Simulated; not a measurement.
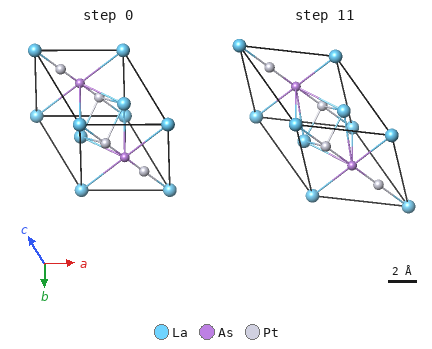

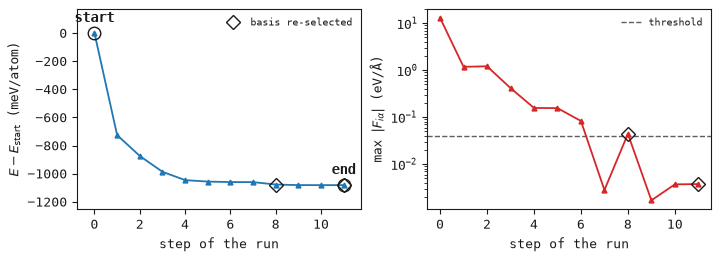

First and last geometry of a relaxation of a crystal of La₃AsPt₂ (a generated structure, set up in I4/mmm) (coarse preliminary run), with the history of the run. The picture is a ball-and-stick view of the cell of the calculation, seen from a free direction.

Computed with DFT PBE, scalar-relativistic, plane waves, PAW. (plane-wave cutoff 420 eV; k-point mesh 4 × 4 × 4; occupations gaussian; smearing width 0.1 eV; no spin polarisation; cell and atoms relaxed; force threshold 0.04 eV/Å; at most 70 steps)

Read the history and describe the run.

It converged. The largest moves relative to the cell, 0.22 Å, are those of Pt atoms. La and As stay in place. The volume changes by +5.6 %, with a = b = c 6.323 → 6.958 Å (+10.1 %), α 120.6° → 131.1°, β 120.6° → 131.1°, γ 89.0° → 71.6°. Near-neighbour distances that change, for instance: As–Pt 1.930 → 2.637 Å, La–Pt 2.578 → 3.006 Å, As–La 4.433 → 4.071 Å, La–Pt 3.151 → 2.884 Å. Bond angles that change, for instance: La–Pt–La 168.2° → 172.7°, La–Pt–La 84.1° → 86.3°, La–Pt–As 95.9° → 93.7°. The space group stays I4/mmm (No. 139). After 9 accepted moves (11 points after the start) the energy has fallen by 1081 meV per atom. Largest force component: 13 eV/Å at the start, 0.0038 eV/Å at the end. The pressure goes from 20.09 to −0.01 GPa. The SCF was repeated twice at an unchanged geometry on a basis and grid sized afresh for the cell, which shifted the energy by 17.2 meV per atom at most. The run took 4.1 min on 1 thread of Arm Neoverse N1 (shared host), peak memory 0.53 GiB.
